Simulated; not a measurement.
# Run report: Mo$_{3}$Si$_{5}$, single-point calculation

- system: Mo$_{3}$Si$_{5}$ (disordered cell, 24 atoms in the cell)
- method: DFT PBE, scalar-relativistic, plane waves, PAW, no spin polarisation

It belongs to a series of runs on one base structure; here: last frame at 2230 K on a finer mesh. Figures and captions count atoms from 1; the log counts them from 0 in places.

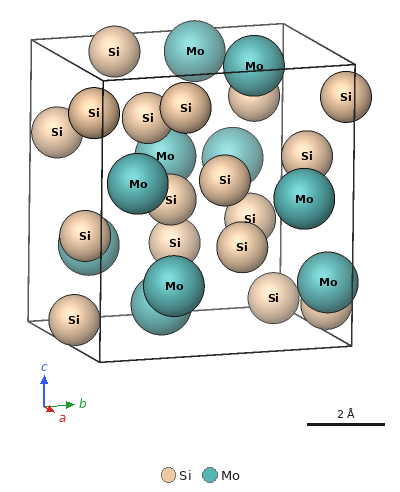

Fig. 1: The structure as given in the input (spheres-only view of the cell of the calculation, seen slightly off an axis).

Key numbers

```tsv
quantity	value
outcome	converged
electrons treated	186
free energy	−54134.2817 eV
Fermi energy	13.415 eV
gap on the k-point mesh	none (metallic)
pressure	−1.85 GPa
largest force (length of the vector)	4.257 eV/Å
hardware	2 threads of AMD EPYC (Zen 3), 192 GiB of memory available, shared host
wall time	81 s (CPU time 2.7 min)
peak memory	1.2 GiB
```

Input file
```yaml
crystal:
  lattice:
    - [7.457409, 0.080983, 0.177548]
    - [0.080983, 6.803493, 0.105396]
    - [0.177548, 0.105396, 7.539823]
  atoms:
    - { symbol: Si, position: [0.8970894608, 0.9949318914, 0.8704206097] }
    - { symbol: Si, position: [0.5487000183, 0.0655794643, 0.3795263437] }
    - { symbol: Si, position: [0.7474033476, 0.5609338702, 0.5768276187] }
    - { symbol: Si, position: [0.5182024659, 0.3172653682, 0.779466538] }
    - { symbol: Si, position: [0.2869092083, 0.7953160279, 0.3606854389] }
    - { symbol: Si, position: [0.1543745473, 0.285887511, 0.9642656908] }
    - { symbol: Si, position: [0.1863192751, 0.9207704774, 0.0566035373] }
    - { symbol: Si, position: [0.6546277128, 0.912418038, 0.629104852] }
    - { symbol: Si, position: [0.3443190009, 0.7884741875, 0.8058751073] }
    - { symbol: Si, position: [0.1783594786, 0.0554469393, 0.6938702598] }
    - { symbol: Si, position: [0.8292959547, 0.3777508593, 0.8575046274] }
    - { symbol: Si, position: [0.6668550949, 0.6562649919, 0.3225823234] }
    - { symbol: Si, position: [0.1054106017, 0.5484477953, 0.2631233417] }
    - { symbol: Si, position: [0.5196803073, 0.0347975556, 0.0783901297] }
    - { symbol: Si, position: [0.4735662137, 0.4248944428, 0.4771485632] }
    - { symbol: Mo, position: [0.794800376, 0.2015289859, 0.5928376741] }
    - { symbol: Mo, position: [0.822617655, 0.9528660063, 0.2032863385] }
    - { symbol: Mo, position: [0.6531337139, 0.697861531, 0.962471577] }
    - { symbol: Mo, position: [0.0630363687, 0.6310447397, 0.9326021659] }
    - { symbol: Mo, position: [0.4728572901, 0.3938065106, 0.1060343619] }
    - { symbol: Mo, position: [0.8496611732, 0.334147693, 0.229737827] }
    - { symbol: Mo, position: [0.243523921, 0.1678551608, 0.2976440993] }
    - { symbol: Mo, position: [0.1530757546, 0.4940388514, 0.5803047431] }
    - { symbol: Mo, position: [0.994219419, 0.8063213761, 0.5337630506] }
basis:
  ecutwfc: 420
kpoints:
  mp_grid: { grid: [3, 4, 3] }
hamiltonian:
  xc: pbe
scf:
  occupations: { method: fermi_dirac, width: 0.1922 }
output:
  forces: true
  stress: true
  eigenvalues: true
  populations: true
  write_density: true
  write_potential: true
  elf: true
  volumetric_format: npy
```

Launched with:
```bash
dft run input.yaml --threads 2 --pin off --max-ram 5120MiB --backend cpu --events-out ev --progress --plain --runs-dir out
```

The program's output
```
band count auto-derived: 121 (N_el = 186.0; filled up to band 93; 117 by the electrons, moments and atoms)
Engine: dft, x86_64-unknown-linux-gnu
Pseudopotentials: kind: paw
Pseudopotential: Si, paw, valence charge 4, recommended cutoff 420 eV (normal), Si.paw
Pseudopotential: Mo, paw, valence charge 14, recommended cutoff 420 eV (normal), Mo.paw
Functional definition: PBE
  parameter kappa = 0.804
  parameter beta = 0.06672455060314922
  exchange = pbe_x(kappa = kappa, mu = beta*pi^2/3)
  correlation = pbe_c(beta = beta)
Crystal: 24 atoms, lattice volume = 382.200 Å³
Basis set: ecut = 420 eV, 7501 PW (Γ), exchange–correlation on 100×96×108 points (8 copies of the dense FFT grid, shifted against one another)
Bands: 121, of which v1, the nominal top of the filled ones, is band 93 counted from 1 (92 counted from 0)
Symmetry: 1 space group operations
Space group: P1 (ITA 1), of the structure as read, at distance tolerance 7.3e-5 Å
k-points: 19 of 36 (time reversal used)
Non-local potential: Si, projectors of the file, l = 0: 2, l = 1: 2, l = 2: 2
Non-local potential: Mo, projectors of the file, l = 0: 3, l = 1: 2, l = 2: 2, l = 3: 1
PAW form: soft (Blöchl's): semilocal exchange-correlation on the pseudo side does not see the compensation charge
PAW one-centre angular grid: Si, 110 points (default); XC on 64 Gauss nodes
PAW one-centre angular grid: Mo, 590 points (default); XC on 64 Gauss nodes
Initial density: superposition of atomic densities (neutral atoms: chi_scale 0, normalization atom), corrected by the library's trained network
Initial wavefunctions: pseudopotential atomic-orbital guess
Functional: x = pbe(κ = 0.804, μ = 0.2195149727645171), c = pbe(β = 0.06672455060314922)
SCF iter   1: F=—  HF=-54134.301492 eV  |F-HF|=—  |Δ(HF+E_count)|=         —  Δρ=7.14e-3  dr2=2.67e-1  ethr=1.77e-3  ⟨swp⟩=6.1  Hψ=9281  notcnv=0
preconditioner: auto → Kerker (q_TF=auto, 2.420 Å⁻¹)  [metal: Δε(μ)=0.008 eV  Ē_g=5.966 eV  σ=0.192 eV  W_gap=0.01  n_scr=82 (ndim 8)  ℏωp=20.3 eV  f_vac=0.000  D(μ)=15.28/eV (n_scr^D=130)]
SCF iter   2: F=—  HF=-54134.289137 eV  |F-HF|=—  |Δ(HF+E_count)|=   1.24e-2  Δρ=3.77e-3  dr2=7.64e-2  ethr=1.44e-4  ⟨swp⟩=1.0  Hψ=2660  notcnv=0
SCF iter   3: F=—  HF=-54134.282828 eV  |F-HF|=—  |Δ(HF+E_count)|=   6.31e-3  Δρ=6.63e-4  dr2=2.65e-3  ethr=4.11e-5  ⟨swp⟩=2.1  Hψ=3259  notcnv=0
SCF iter   4: F=—  HF=-54134.282529 eV  |F-HF|=—  |Δ(HF+E_count)|=   2.99e-4  Δρ=1.90e-4  dr2=2.30e-4  ethr=1.43e-6  ⟨swp⟩=2.0  Hψ=3529  notcnv=0
SCF iter   5: F=—  HF=-54134.282501 eV  |F-HF|=—  |Δ(HF+E_count)|=   2.87e-5  Δρ=4.42e-5  dr2=1.20e-5  ethr=1.24e-7  ⟨swp⟩=2.5  Hψ=3689  notcnv=0
SCF iter   6: F=—  HF=-54134.281737 eV  |F-HF|=—  |Δ(HF+E_count)|=   7.63e-4  Δρ=1.13e-5  dr2=1.06e-6  ethr=6.46e-9  ⟨swp⟩=2.2  Hψ=3237  notcnv=0
SCF iter   7: F=-54134.281737 eV  HF=-54134.281737 eV  |F-HF|=4.55e-8  |Δ(HF+E_count)|=   2.86e-8  Δρ=2.71e-6  dr2=6.97e-8  ethr=5.38e-11  ⟨swp⟩=10.9  Hψ=15789  notcnv=0
SCF 1 converged in 7 iterations: F = -54134.281737 eV  dr2 = 6.97e-8
  greatest PAW one-centre occupation: 0.998 electrons in one spin orbital (limit 2), on the Mo atom at site 15 (counted from 0), in its partial waves of l = 0
```

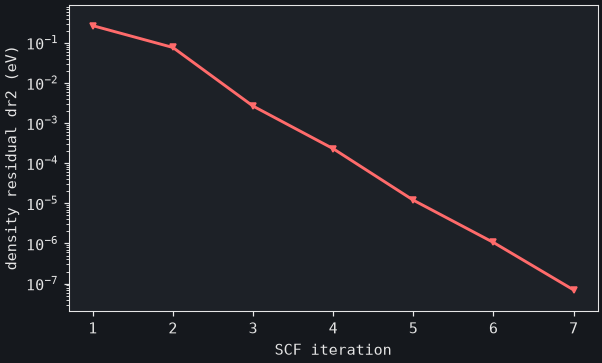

Fig. 2: Convergence of the self-consistent field: density residual dr2 against the SCF iteration. The residual falls at every step.

```
SCF converged after 7 iterations
Free energy (F): -54134.281737 eV
Harris-Foulkes:  -54134.281737 eV  (|F-HF|=4.55e-8)
Internal energy: -54132.398235 eV  (E = F + TS)
E sigma→0 (E₀):  -54133.339986 eV
Entropy (-TS):   -1.883503 eV (-78.479 meV/atom)
Fermi energy:    13.414923 eV
--- Per-component energies (eV) ---
  E_band       = -967.273393
  E_kinetic    = 4597.517944
  E_local      = -12643.707387  (includes V_loc(G=0)·N_el)
  E_nonlocal   = 1677.034252
  E_hartree    = 4753.956300
  E_xc         = -2486.824743
  E_vxc        = -2772.593812  (∫ρ·V_xc dr)
  E_paw        = -36502.747890  (= ΣΔE_a)
  E_vpaw       = -1333.453965  (= ΣTr[D̂ρ^β])
  E_aug_tail   = 0.000471  (compensation charges beyond the density's cutoff)
  E_ewald      = -13527.627182
  E_smearing   = -1.883503  (= −TS)
  E_closure    = -0.000000  (closes the sum)
  Σ components = -54134.281737   (vs F -54134.281737, Δ=0.00e0)
--- Forces (eV/Å), atoms counted from 1 ---
  atom   1  Si    -0.83222292    -0.80043517    -0.08244863
  atom   2  Si     0.36561729     0.97146585     0.67717089
  atom   3  Si     1.76772865    -0.38565074     2.99620118
  atom   4  Si    -0.44828331     0.15697285     0.82485759
  atom   5  Si     1.03880476     0.05319882     0.96279241
  atom   6  Si     0.64597765    -0.22597578     0.40731459
  atom   7  Si    -0.55871983     0.76003837     1.27703523
  atom   8  Si    -1.12224364    -3.11450891     2.14229094
  atom   9  Si     1.49470953    -1.08524066    -0.51528995
  atom  10  Si     0.11521110     1.69428265    -1.12898790
  atom  11  Si     0.40147284     0.75410552     1.83211517
  atom  12  Si    -1.44560012     0.72885552    -3.93760065
  atom  13  Si     0.22917292    -0.27410169    -1.41674831
  atom  14  Si     0.14317159    -0.28703923    -1.39319731
  atom  15  Si    -0.72647316    -0.71747728    -1.03475565
  atom  16  Mo     0.94024013     0.29963379    -1.43126488
  atom  17  Mo     1.48014275    -0.00445798     0.16134287
  atom  18  Mo     0.13769925     0.15174280    -1.17313241
  atom  19  Mo    -1.49965620     0.12013187     0.21275655
  atom  20  Mo     0.00059717     1.46742027    -0.28153312
  atom  21  Mo    -0.73769579     0.34543982    -1.01649358
  atom  22  Mo    -0.94319813    -0.81363142    -0.02248158
  atom  23  Mo    -0.26163125    -1.24279481     1.57176649
  atom  24  Mo    -0.18486398     1.44805149     0.36830736
  max |Σ_I F_I| component: 4.27e-5 eV/Å
--- Stress (GPa, compression-positive) ---
       -3.351384       0.844711       0.311441
        0.844711      -0.025779      -3.163793
        0.311441      -3.163792      -2.182483
  P = ⅓ Tr σ = -1.8532 GPa (-18.532 kbar)
--- Band table (eV; the first three rows and the last of 19) ---
  k-point 0: bands = ["-47.5514", "-47.5433", "-47.4846", "-47.4218", "-47.4103", "-47.2881", "-47.2825", "-47.2691", "-47.1403", "-22.1909", "-22.0068", "-21.8132", "-21.7663", "-21.7044", "-21.6870", "-21.6458", "-21.6385", "-21.6350", "-21.6067", "-21.5943", "-21.5487", "-21.5440", "-21.5340", "-21.4909", "-21.4631", "-21.4435", "-21.4179", "-21.4035", "-21.3919", "-21.3380", "-21.3060", "-21.2973", "-21.2326", "-21.1828", "-21.0966", "-20.9340", "0.6550", "1.8168", "2.7653", "3.4321", "3.6711", "4.0028", "4.3811", "4.4922", "5.3306", "5.6523", "5.7513", "6.0533", "6.2486", "6.8458", "7.4384", "7.9559", "8.0947", "8.3120", "8.3577", "8.4659", "8.9141", "8.9429", "9.0021", "9.1761", "9.3979", "9.6038", "9.7710", "9.8219", "10.1272", "10.2154", "10.3816", "10.4721", "10.6334", "10.7063", "10.7439", "10.9084", "10.9412", "11.0686", "11.1809", "11.2325", "11.3789", "11.4090", "11.6355", "11.7487", "11.9164", "11.9649", "12.1443", "12.2123", "12.3411", "12.4740", "12.5553", "12.7237", "12.8908", "13.1126", "13.1347", "13.2682", "13.4647", "13.5196", "13.5763", "13.7511", "13.8836", "14.0201", "14.1560", "14.2320", "14.3505", "14.5767", "14.6350", "14.7108", "14.8997", "14.9520", "15.0801", "15.1915", "15.2798", "15.4259", "15.5394", "15.5971", "15.7492", "15.9798", "16.1095", "16.1749", "16.3523", "16.5420", "16.5882", "16.7892", "17.0422"]
  k-point 1: bands = ["-47.5512", "-47.5434", "-47.4845", "-47.4218", "-47.4103", "-47.2881", "-47.2825", "-47.2691", "-47.1403", "-22.1910", "-22.0067", "-21.8118", "-21.7670", "-21.7060", "-21.6857", "-21.6482", "-21.6360", "-21.6337", "-21.6078", "-21.5942", "-21.5571", "-21.5371", "-21.5281", "-21.4865", "-21.4731", "-21.4441", "-21.4179", "-21.4033", "-21.3893", "-21.3379", "-21.3059", "-21.2991", "-21.2327", "-21.1828", "-21.0966", "-20.9340", "0.8607", "1.5137", "2.7913", "3.4533", "3.6019", "4.0574", "4.1483", "4.9375", "5.1138", "5.4877", "5.8637", "6.0877", "6.3907", "6.7998", "7.5479", "7.8748", "8.0228", "8.1437", "8.4970", "8.6591", "8.8069", "8.9915", "9.0733", "9.2252", "9.3591", "9.7092", "9.7575", "9.9433", "10.1192", "10.2125", "10.2773", "10.3519", "10.5520", "10.6415", "10.7574", "10.8914", "10.9444", "10.9839", "11.1339", "11.3119", "11.3972", "11.5595", "11.6919", "11.7737", "11.8228", "11.9492", "12.0666", "12.1447", "12.2676", "12.5388", "12.5969", "12.8354", "13.0177", "13.1026", "13.1334", "13.2560", "13.4007", "13.5190", "13.6483", "13.8340", "13.9226", "14.0863", "14.1872", "14.2557", "14.3900", "14.5096", "14.6687", "14.7455", "14.8490", "14.9091", "14.9605", "15.2028", "15.2933", "15.3607", "15.4498", "15.5199", "15.6945", "15.8183", "15.8688", "16.1522", "16.2744", "16.3222", "16.5592", "16.7776", "16.9682"]
  k-point 2: bands = ["-47.5510", "-47.5436", "-47.4845", "-47.4231", "-47.4091", "-47.2878", "-47.2830", "-47.2690", "-47.1402", "-22.1905", "-22.0066", "-21.8083", "-21.7677", "-21.7062", "-21.6834", "-21.6466", "-21.6403", "-21.6301", "-21.6168", "-21.5914", "-21.5543", "-21.5398", "-21.5284", "-21.4933", "-21.4673", "-21.4380", "-21.4159", "-21.4063", "-21.3907", "-21.3392", "-21.3074", "-21.2975", "-21.2327", "-21.1844", "-21.0972", "-20.9338", "0.8268", "1.7365", "2.7006", "3.1421", "3.6726", "4.0215", "4.4354", "4.7292", "5.0818", "5.5440", "5.7290", "6.2240", "6.3249", "6.8761", "7.4726", "7.7684", "7.9561", "8.2891", "8.4492", "8.7022", "8.8205", "8.9641", "9.1540", "9.3511", "9.4069", "9.7248", "9.8194", "9.9290", "10.1002", "10.3187", "10.4202", "10.4988", "10.6356", "10.6653", "10.7841", "10.8283", "10.9854", "11.0123", "11.1852", "11.2904", "11.4197", "11.4813", "11.5996", "11.6754", "11.7525", "11.9521", "12.0845", "12.2186", "12.2595", "12.4399", "12.6013", "12.6841", "12.8101", "12.9204", "13.1012", "13.2807", "13.4512", "13.5232", "13.6537", "13.7189", "13.8939", "13.9784", "14.1192", "14.2097", "14.4063", "14.5328", "14.5963", "14.7006", "14.8627", "14.9239", "15.0302", "15.1643", "15.3078", "15.3889", "15.4769", "15.5727", "15.7768", "15.9583", "16.0574", "16.1618", "16.2772", "16.4183", "16.5696", "16.8048", "16.9454"]
  k-point 18: bands = ["-47.5505", "-47.5437", "-47.4849", "-47.4241", "-47.4081", "-47.2887", "-47.2818", "-47.2693", "-47.1402", "-22.1906", "-22.0088", "-21.8057", "-21.7667", "-21.6964", "-21.6758", "-21.6479", "-21.6395", "-21.6256", "-21.6200", "-21.6095", "-21.5610", "-21.5375", "-21.5269", "-21.4923", "-21.4728", "-21.4370", "-21.4146", "-21.4067", "-21.3851", "-21.3399", "-21.3077", "-21.2982", "-21.2330", "-21.1840", "-21.0973", "-20.9339", "1.1460", "1.6575", "2.4703", "2.8889", "3.3591", "3.9151", "4.3882", "4.9893", "5.2190", "5.6239", "6.0005", "6.2901", "6.6327", "7.0189", "7.3754", "7.7811", "8.0101", "8.1887", "8.4193", "8.6129", "8.7925", "9.0701", "9.1994", "9.2841", "9.4957", "9.6945", "9.7963", "9.9597", "10.0507", "10.1646", "10.3091", "10.4567", "10.5405", "10.6478", "10.7184", "10.8679", "10.9826", "11.1392", "11.2194", "11.3453", "11.4267", "11.4910", "11.5609", "11.6358", "11.8051", "11.8628", "12.0024", "12.1489", "12.2197", "12.4243", "12.5740", "12.6585", "12.8515", "12.9738", "13.0581", "13.2228", "13.3194", "13.4725", "13.6503", "13.7626", "13.9154", "14.0358", "14.1560", "14.2157", "14.3005", "14.3740", "14.5235", "14.6633", "14.7299", "14.8290", "14.9339", "15.2260", "15.3237", "15.4101", "15.4982", "15.7336", "15.7714", "15.8907", "16.0290", "16.2359", "16.3933", "16.4869", "16.6380", "16.7657", "16.9335"]
--- Löwdin populations: 24 sites ---
  site symbol       q [e]
     0     Si      3.9126
     1     Si      3.8873
     2     Si      3.8851
     3     Si      3.8918
     4     Si      3.9324
     5     Si      3.9076
     6     Si      3.8343
     7     Si      3.8719
     8     Si      3.9700
     9     Si      4.0202
    10     Si      3.9323
    11     Si      3.9475
    12     Si      3.9734
    13     Si      3.8884
    14     Si      3.8673
    15     Mo     14.1294
    16     Mo     13.9640
    17     Mo     13.8997
    18     Mo     14.0394
    19     Mo     13.8528
    20     Mo     13.8868
    21     Mo     13.9674
    22     Mo     13.8381
    23     Mo     13.8930
  spilling = 0.009716 (of n_electrons = 186.000000)
```

File populations.tsv
```
# site	symbol	l	j	q
# orbitals = lowdin
# n_electrons = 186.000000
# spilling = 0.009716
0	Si	0_3S	-	1.240148
0	Si	1_3P	-	2.672447
1	Si	0_3S	-	1.164000
1	Si	1_3P	-	2.723316
2	Si	0_3S	-	1.157772
2	Si	1_3P	-	2.727282
3	Si	0_3S	-	1.346663
3	Si	1_3P	-	2.545149
4	Si	0_3S	-	1.326070
4	Si	1_3P	-	2.606367
5	Si	0_3S	-	1.293824
5	Si	1_3P	-	2.613780
6	Si	0_3S	-	1.246897
6	Si	1_3P	-	2.587373
7	Si	0_3S	-	1.239915
7	Si	1_3P	-	2.632000
8	Si	0_3S	-	1.308826
8	Si	1_3P	-	2.661191
9	Si	0_3S	-	1.326126
9	Si	1_3P	-	2.694113
10	Si	0_3S	-	1.223920
10	Si	1_3P	-	2.708340
11	Si	0_3S	-	1.206782
11	Si	1_3P	-	2.740757
12	Si	0_3S	-	1.228420
12	Si	1_3P	-	2.745014
13	Si	0_3S	-	1.254854
13	Si	1_3P	-	2.633541
14	Si	0_3S	-	1.245452
14	Si	1_3P	-	2.621825
15	Mo	0_4S	-	1.936659
15	Mo	0_5S	-	0.508181
15	Mo	1_4P	-	5.972565
15	Mo	2_4D	-	5.711992
16	Mo	0_4S	-	1.945585
16	Mo	0_5S	-	0.548070
16	Mo	1_4P	-	5.976203
16	Mo	2_4D	-	5.494147
17	Mo	0_4S	-	1.951744
17	Mo	0_5S	-	0.538654
17	Mo	1_4P	-	5.982532
17	Mo	2_4D	-	5.426740
18	Mo	0_4S	-	1.940418
18	Mo	0_5S	-	0.519867
18	Mo	1_4P	-	5.975776
18	Mo	2_4D	-	5.603388
19	Mo	0_4S	-	1.949631
19	Mo	0_5S	-	0.539604
19	Mo	1_4P	-	5.980383
19	Mo	2_4D	-	5.383195
20	Mo	0_4S	-	1.951457
20	Mo	0_5S	-	0.579347
20	Mo	1_4P	-	5.979625
20	Mo	2_4D	-	5.376337
21	Mo	0_4S	-	1.949617
21	Mo	0_5S	-	0.515955
21	Mo	1_4P	-	5.982153
21	Mo	2_4D	-	5.519712
22	Mo	0_4S	-	1.949403
22	Mo	0_5S	-	0.545386
22	Mo	1_4P	-	5.977717
22	Mo	2_4D	-	5.365643
23	Mo	0_4S	-	1.942835
23	Mo	0_5S	-	0.534934
23	Mo	1_4P	-	5.975925
23	Mo	2_4D	-	5.439314
```

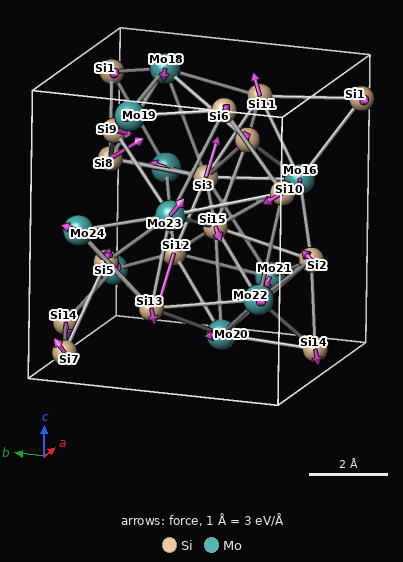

Fig. 3: Forces on the atoms as pink arrows (ball-and-stick view of the cell of the calculation, seen at an oblique angle; atoms are numbered from 1 in the order of the input). The largest act on Si12 (4.26 eV/Å); Si8 (3.94 eV/Å); Si3 (3.50 eV/Å); Si10 (2.04 eV/Å), among others. The geometry is not a stationary point of this energy.

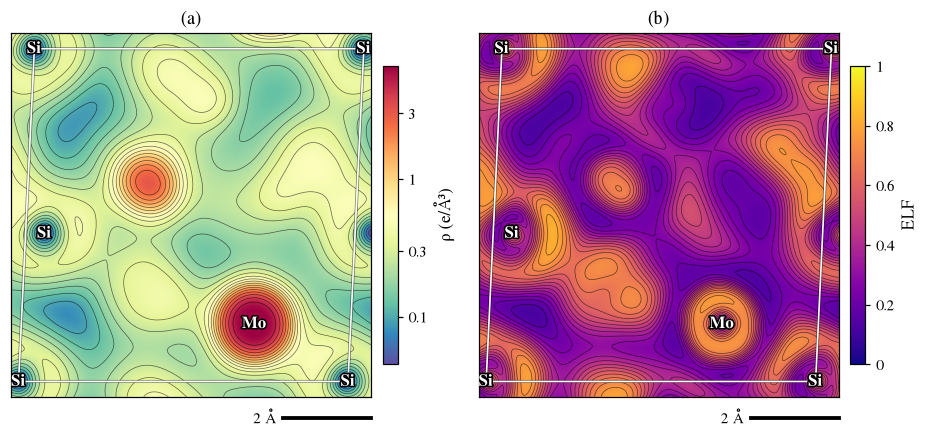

Fig. 4: (a) valence charge density (pseudo); (b) electron localisation function on the (010) plane of the calculation cell. The plane passes through Si and Mo nuclei. Away from the nuclei the density in this plane falls to 0.08 e/Å³ at its lowest. The strong features right at Mo lie inside the PAW spheres (semicore, d or f shells) and say nothing about bonding. Core electrons are frozen (PAW), so the fields are smoothed inside the atomic spheres.
